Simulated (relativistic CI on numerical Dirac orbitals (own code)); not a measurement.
```
atom Mn  Z=25  charge=3  electrons=22
nucleus A=55  rms_radius_fm=3.7057
hamiltonian dirac-coulomb  breit=on  qed=on  c_scale=1
orbitals kli  potential=per-configuration
slater_scale 0.8
correlation none
mixing on
configurations
  [Ar] 3d4
  [He] 2s2 2p5 3s2 3p6 3d5
end
absorption L2,3 T=300 lorentz=0.6 gauss=0.3
crystal_field D3d 10Dq=31200 Dsigma=-900 Dtau=500
```

Multiplet model: relativistic Dirac–Coulomb–Breit theory, one configuration a step, Slater integrals scaled by 0.8, 300 K, Voigt broadening (Lorentzian 0.6 eV, Gaussian 0.3 eV full widths), computed with a radial Dirac CI code.

The L₂,₃ X-ray absorption spectrum that results, with the strongest transitions as sticks:

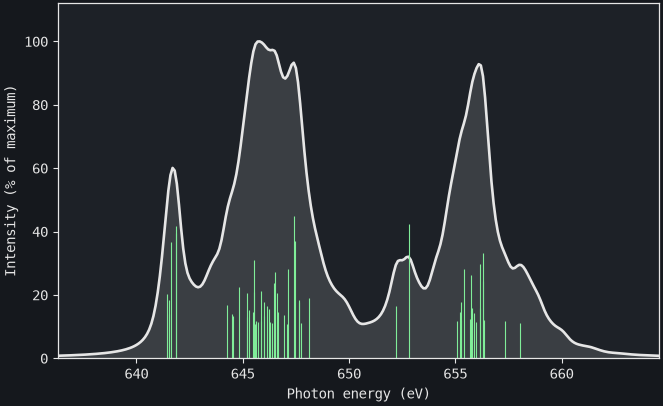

The main maxima lie at 641.7 eV (60), 645.8 eV (100), 647.4 eV (93), 652.8 eV (32), 656.1 eV (93) and 658.0 eV (30), heights in % of the largest; the centroid is at 649.7 eV. The ground state has S = 1.00.

Known limits: free-ion energies, so absolute edge positions are off by a few eV from solids.
